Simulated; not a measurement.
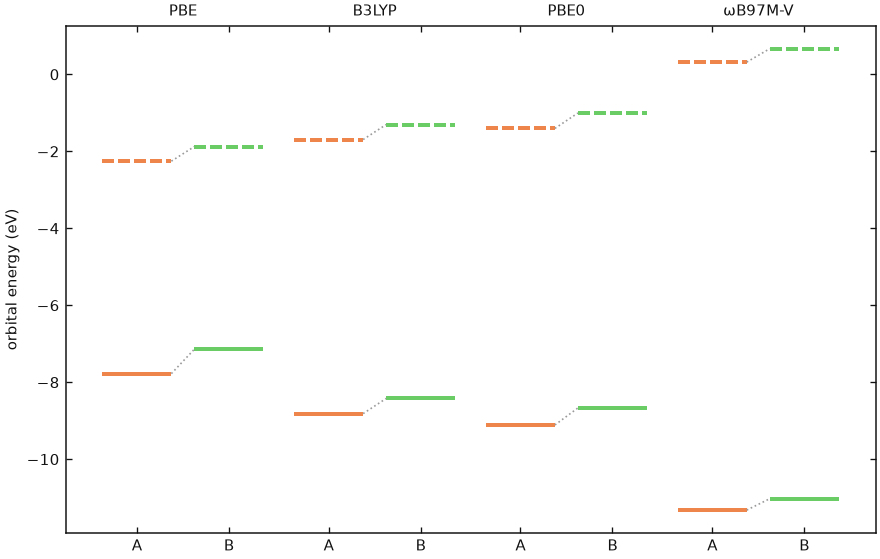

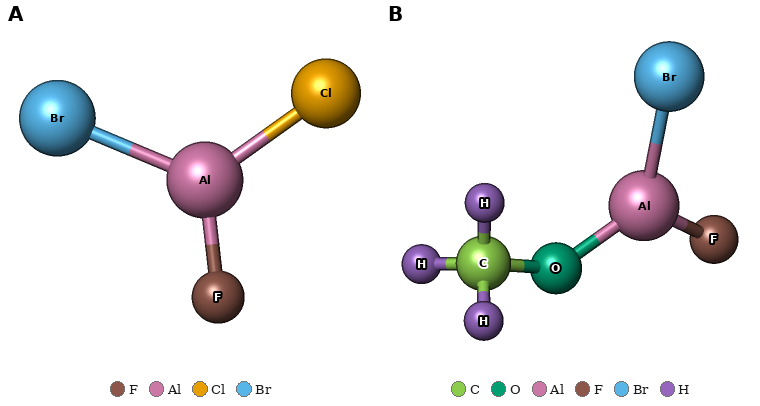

One change: A, AlBrClF (SMILES [F][Al]([Cl])[Br]), becomes B, CH₃AlBrFO (SMILES C[O][Al]([F])[Br]). Cl on Al is replaced by CH₃O (bound through O). HOMO (solid) and LUMO (dashed) computed in def2-TZVPP at PBE0-D4/def2-TZVP geometries, both minima by their frequencies, gas phase. Empty levels above zero depend strongly on the basis.

What does the change do to HOMO and LUMO?

PBE: the HOMO rises by 0.64 eV, the LUMO rises by 0.38 eV, and the separation goes from 5.52 to 5.27 eV. B3LYP: the HOMO rises by 0.39 eV, the LUMO rises by 0.39 eV, and the separation goes from 7.12 to 7.12 eV. PBE0: the HOMO rises by 0.44 eV, the LUMO rises by 0.40 eV, and the separation goes from 7.71 to 7.66 eV. ωB97M-V: the HOMO rises by 0.30 eV, the LUMO rises by 0.35 eV, and the separation goes from 11.64 to 11.69 eV.

Do the functionals agree on the effect?

They agree on the direction for both levels; the HOMO shift lies between 0.30 and 0.64 eV and the LUMO shift between 0.35 and 0.40 eV, while the separations themselves differ by up to 6.4 eV between functionals.

Known limits of this run: one conformer of each flexible molecule.
